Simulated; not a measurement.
Single-point calculation, with input and output: AlNH3

System: AlNH3, multiplicity 2, SMILES [NH2][AlH].
Method: r2SCAN/cc-pVTZ, UKS.

The geometry comes from this level: PBE0-D4/def2-TZVP.

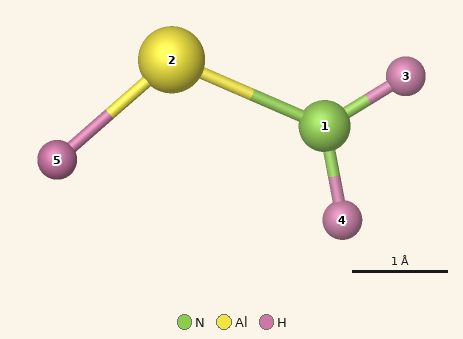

The input geometry (ball-and-stick view, seen on its broad side; atoms are numbered from 1 in the order of the input). Sticks mark near contacts.

## The input
```yaml
crystal:
  periodic: [false, false, false]
  atoms:
    - {symbol: "N", position_ang: [-0.116600, -0.660800, 0.175100]}
    - {symbol: Al, position_ang: [0.836600, 0.833900, 0.120800]}
    - {symbol: H, position_ang: [0.148500, -1.505300, 0.655500]}
    - {symbol: H, position_ang: [-1.010300, -0.782800, -0.277400]}
    - {symbol: H, position_ang: [0.191800, 2.041400, -0.715400]}
basis:
  gaussian:
    orbitals: cc-pVTZ
magnetization:
  spin_polarized: true
  initial_magnetization: 1
hamiltonian:
  xc: r2scan
accuracy: high
output:
  orbitals: {seedname: orbitals}
```

Hardware: 1 thread of Intel Xeon (Granite Rapids), 96 GiB of memory available, shared host.

Launch command:
```bash
dft run molecule.yaml --threads 1 --pin off --max-ram 3480MiB --events-out events.jsonl --progress --plain --runs-dir runs
```

## Output
```
Functional definition: r2SCAN
  name "r2SCAN"
  parameter k0 = 0.174
  parameter k1 = 0.065
  parameter a1 = 4.9479
  exchange = r2scan_x(k0 = k0, k1 = k1, a1 = a1)
  correlation = r2scan_c
1796 factors; integrals over basis functions are off by at most 2.9e-9 eV
mean field evaluation 1: about -8125.3844 eV, gradient 4.9e1 eV
mean field evaluation 2: about -8076.1956 eV, gradient 8.8e1 eV
mean field evaluation 4: about -8134.5455 eV, gradient 3.0e0 eV
mean field evaluation 8: about -8134.6251 eV, gradient 8.3e-2 eV
mean field evaluation 16: about -8134.6251 eV, gradient 7.7e-5 eV
mean field -8134.62513773 eV, -298.9419599648 hartree, gradient 7.3e-8 eV, S^2 0.754542; 0 other end points of the search recorded, 0 dependent functions left out
reference -8134.62514271 eV, -298.9419601476 hartree; 12, 11 occupied and 94, 95 virtual orbitals, 1796 factors
Total energy: -8134.62514271 eV, -298.9419601476 hartree
```

## Summary

```tsv
quantity	value
outcome	converged
total energy	−298.941960 hartree
basis functions	106
⟨S²⟩	0.755
SCF solution under orbital rotations	stable
HOMO (either spin)	−4.77 eV
LUMO (either spin)	−2.36 eV
wall time	7.2 s
peak memory	0.38 GiB
```
